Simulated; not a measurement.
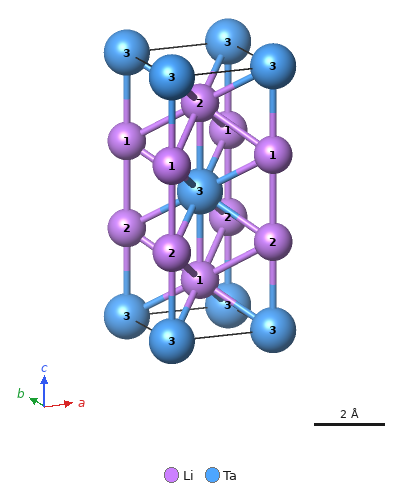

The structure as given in the input (ball-and-stick view of the cell 2 times as large as that of the calculation, set on its symmetry axes, seen slightly off an axis; atoms are numbered from 1 in the order of the input).

## Single-point calculation, with input and output: Li2Ta

The run: single-point calculation of Li2Ta (I4/mmm, 3 atoms in the cell). Method and program: DFT PBE, scalar-relativistic, plane waves, PAW, no spin polarisation.

The structure was built on a prototype by a generator; it need not be a known phase. It belongs to a series of runs on one base structure; here: MoSi2 (C11b) type (I4/mmm, No. 139). Figures and captions count atoms from 1; the log counts them from 0 in places.

### Log
```
basis.fft_grid_basis auto: the FFT boxes are laid along the combinations [[1, 0, 1], [0, 1, 1], [0, 0, 1]] of the cell's own vectors, 3.181, 3.181 and 4.503 Å long. The dense box has 24×24×32 points. Along the cell's own vectors, as sized, it would have 32×32×32, 1.78 times as many. Of the 16 symmetry operations that the crystal satisfies within crystal.symmetry.tolerance (time reversal apart; of a slab, those that keep its plane) the dense box along the cell's own vectors carries 16, and the one as laid loses 12 of those. basis.fft_grid_basis: typed keeps the cell's own vectors: state it where this run's energies or levels are differenced outside the engine with another run's, or held beside a run that keeps those vectors.
Engine: dft, aarch64-unknown-linux-gnu
Pseudopotentials: kind: paw
Pseudopotential: Li, paw, valence charge 3, recommended cutoff 420 eV (normal), Li.paw
Pseudopotential: Ta, paw, valence charge 13, recommended cutoff 420 eV (normal), Ta.paw
Functional definition: PBE
  parameter kappa = 0.804
  parameter beta = 0.06672455060314922
  exchange = pbe_x(kappa = kappa, mu = beta*pi^2/3)
  correlation = pbe_c(beta = beta)
Crystal: 3 atoms, lattice volume = 39.463 Å³
Basis set: ecut = 420 eV, 769 PW (Γ), FFT grids on a1+a3, a2+a3, a3, exchange–correlation on 48×48×64 points (8 copies of the dense FFT grid, shifted against one another)
Bands: 14, of which v1, the nominal top of the filled ones, is band 10 counted from 1 (9 counted from 0)
Symmetry: 16 space group operations
Space group: I4/mmm (ITA 139), of the structure as read, at distance tolerance 3.4e-5 Å
k-points: 59 of 512
Non-local potential: Li, projectors of the file, l = 0: 3, l = 1: 2, l = 2: 1
Non-local potential: Ta, projectors of the file, l = 0: 3, l = 1: 2, l = 2: 2, l = 3: 1
PAW form: soft (Blöchl's): semilocal exchange-correlation on the pseudo side does not see the compensation charge
PAW one-centre angular grid: Li, 110 points (default); XC on 64 Gauss nodes
PAW one-centre angular grid: Ta, 590 points (default); XC on 64 Gauss nodes
Initial density: superposition of atomic densities (neutral atoms: chi_scale 0, normalization atom), corrected by the library's trained network
Initial wavefunctions: pseudopotential atomic-orbital guess
Functional: x = pbe(κ = 0.804, μ = 0.2195149727645171), c = pbe(β = 0.06672455060314922)
SCF iter   1: F=—  HF=-10338.645122 eV  |F-HF|=—  |Δ(HF+E_count)|=         —  Δρ=3.30e-3  dr2=3.32e-3  ethr=1.77e-3  ⟨swp⟩=5.2  Hψ=4211  notcnv=0
preconditioner: auto → Kerker (q_TF=auto, 2.415 Å⁻¹)  [metal: Δε(μ)=0.013 eV  Ē_g=4.524 eV  σ=0.100 eV  W_gap=0.07  n_scr=10 (ndim 8)  ℏωp=15.6 eV  f_vac=0.000  D(μ)=2.22/eV (n_scr^D=22)]
SCF iter   2: F=—  HF=-10338.644760 eV  |F-HF|=—  |Δ(HF+E_count)|=   3.62e-4  Δρ=1.62e-3  dr2=8.38e-4  ethr=1.75e-5  ⟨swp⟩=1.2  Hψ=1340  notcnv=0
SCF iter   3: F=—  HF=-10338.644671 eV  |F-HF|=—  |Δ(HF+E_count)|=   8.96e-5  Δρ=2.88e-4  dr2=3.42e-5  ethr=4.41e-6  ⟨swp⟩=2.1  Hψ=1163  notcnv=0
SCF iter   4: F=—  HF=-10338.644659 eV  |F-HF|=—  |Δ(HF+E_count)|=   1.16e-5  Δρ=6.40e-5  dr2=6.85e-7  ethr=1.80e-7  ⟨swp⟩=2.2  Hψ=1141  notcnv=0
iter 5 did not close the SCF: its close was put off for the readings that it lacked (scf_convergence_deferred on its scf_iter line)
SCF iter   5: F=-10338.644659 eV  HF=-10338.644659 eV  |F-HF|=7.66e-9  |Δ(HF+E_count)|=   8.64e-8  Δρ=2.33e-5  dr2=9.74e-8  ethr=3.61e-9  ⟨swp⟩=1.5  Hψ=875  notcnv=0
SCF iter   6: F=-10338.644659 eV  HF=-10338.644659 eV  |F-HF|=2.47e-10  |Δ(HF+E_count)|=   3.43e-9  Δρ=2.51e-6  dr2=8.58e-10  ethr=5.13e-10  ⟨swp⟩=2.8  Hψ=3141  notcnv=0
SCF 1 converged in 6 iterations: F = -10338.644659 eV  dr2 = 8.58e-10
  greatest PAW one-centre occupation: 1.000 electrons in one spin orbital (limit 2), on the Li atom at site 1 (counted from 0), in its partial waves of l = 0
SCF converged after 6 iterations
Free energy (F): -10338.644659 eV
Harris-Foulkes:  -10338.644659 eV  (|F-HF|=2.47e-10)
Internal energy: -10338.633808 eV  (E = F + TS)
E sigma→0 (E₀):  -10338.639233 eV
Entropy (-TS):   -0.010852 eV (-3.617 meV/atom)
Fermi energy:    10.508234 eV
--- Per-component energies (eV) ---
  E_band       = -335.171191
  E_kinetic    = 413.223537
  E_local      = -1002.683621  (includes V_loc(G=0)·N_el)
  E_nonlocal   = -50.420236
  E_hartree    = 336.755736
  E_xc         = -239.830768
  E_vxc        = -231.631120  (∫ρ·V_xc dr)
  E_paw        = -8438.360143  (= ΣΔE_a)
  E_vpaw       = -137.171458  (= ΣTr[D̂ρ^β])
  E_aug_tail   = 0.000146  (compensation charges beyond the density's cutoff)
  E_ewald      = -1357.318456
  E_smearing   = -0.010852  (= −TS)
  E_closure    = 0.000000  (closes the sum)
  Σ components = -10338.644659   (vs F -10338.644659, Δ=0.00e0)
--- Forces (eV/Å), atoms counted from 1 ---
  atom   1  Li     0.00000000     0.00000000     0.75651433
  atom   2  Li    -0.00000000     0.00000000    -0.75651433
  atom   3  Ta     0.00000000    -0.00000000    -0.00000000
  max |Σ_I F_I| component: 3.33e-16 eV/Å
--- Stress (GPa, compression-positive) ---
        7.692564       0.000000      -0.000000
        0.000000       7.692564      -0.000000
       -0.000000       0.000000      28.011659
  P = ⅓ Tr σ = 14.4656 GPa (144.656 kbar)
--- Band table (eV; the first three rows and the last of 59) ---
  k-point 0: bands = ["-57.3932", "-34.3323", "-34.2356", "-24.0859", "-23.6815", "-23.6815", "4.4989", "8.0203", "9.0584", "11.5150", "11.5150", "13.7820", "14.7160", "19.5403"]
  k-point 1: bands = ["-57.3895", "-34.3263", "-34.2395", "-24.0793", "-23.7202", "-23.7201", "4.9962", "8.4117", "9.4206", "10.7617", "11.3796", "12.7139", "14.7649", "18.9185"]
  k-point 2: bands = ["-57.3806", "-34.3108", "-34.2490", "-24.0620", "-23.8129", "-23.8122", "6.3425", "9.2247", "9.4044", "10.4866", "10.9298", "11.0698", "15.1379", "18.9061"]
  k-point 58: bands = ["-57.3929", "-34.3153", "-34.2579", "-24.0852", "-23.6831", "-23.6831", "5.3552", "8.4460", "8.8323", "11.1125", "12.5552", "12.5552", "13.8367", "16.5195"]
```

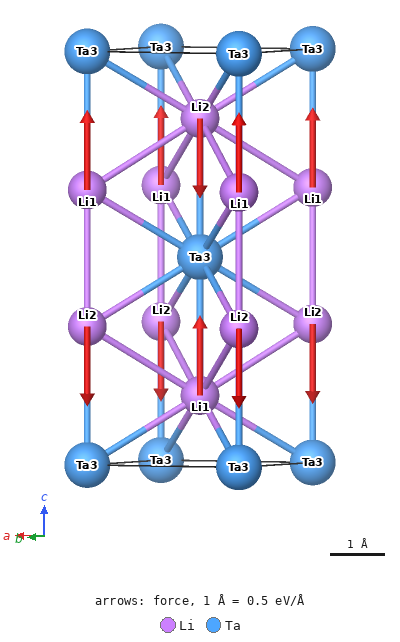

Forces on the atoms as red arrows (ball-and-stick view of the cell 2 times as large as that of the calculation, set on its symmetry axes, seen at an oblique angle; atoms are numbered from 1 in the order of the input). The largest act on Li1, Li2 (0.76 eV/Å). The geometry is not a stationary point of this energy.

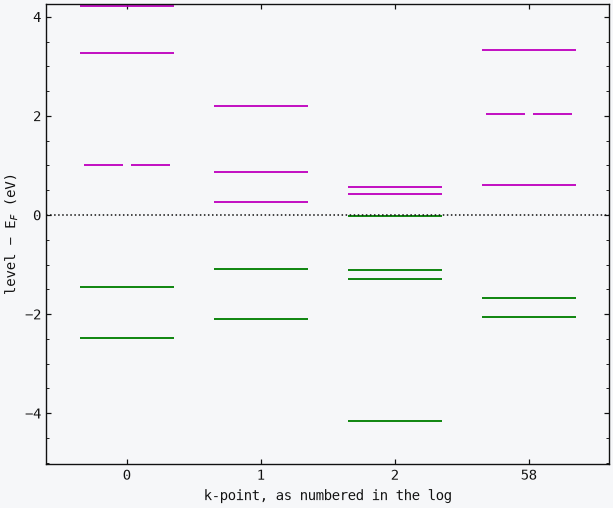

Kohn–Sham levels near the Fermi level (dotted) at the few k-points that the log prints; levels within 0.02 eV of each other stand side by side. The system is metallic on the full mesh.

This output came from the following input.

### Input file
```yaml
crystal:
  lattice:
    - [-1.5902720306, 1.5902720306, 3.9011360751]
    - [1.5902720306, -1.5902720306, 3.9011360751]
    - [1.5902720306, 1.5902720306, -3.9011360751]
  atoms:
    - { symbol: Li, position: [0.665, 0.665, 0.0] }
    - { symbol: Li, position: [0.335, 0.335, 0.0] }
    - { symbol: Ta, position: [0.0, 0.0, 0.0] }
basis:
  ecutwfc: 420
kpoints:
  mp_grid: { grid: [8, 8, 8] }
hamiltonian:
  xc: pbe
scf:
  occupations: { method: gaussian, width: 0.1 }
  lower_state_search: "off"
output:
  forces: true
  stress: true
  eigenvalues: true
```

Launch command:
```bash
dft run input.yaml --threads 1 --pin off --max-ram 2560MiB --backend cpu --events-out ev --progress --plain --runs-dir out
```

### Key numbers

| quantity | value |
| --- | --- |
| outcome | converged |
| space group (tolerance 0.01 Å) | I4/mmm (139) |
| electrons treated | 19 |
| free energy | −10338.6447 eV |
| Fermi energy | 10.508 eV |
| gap on the k-point mesh | none (metallic) |
| pressure | 14.47 GPa |
| largest force (length of the vector) | 0.757 eV/Å |
| hardware | 1 thread of Arm Neoverse V2, 24 GiB of memory available, shared host |
| wall time | 1.4 s |
| peak memory | 0.31 GiB |

### Remarks

Spin–orbit coupling is left out, which matters for Ta.
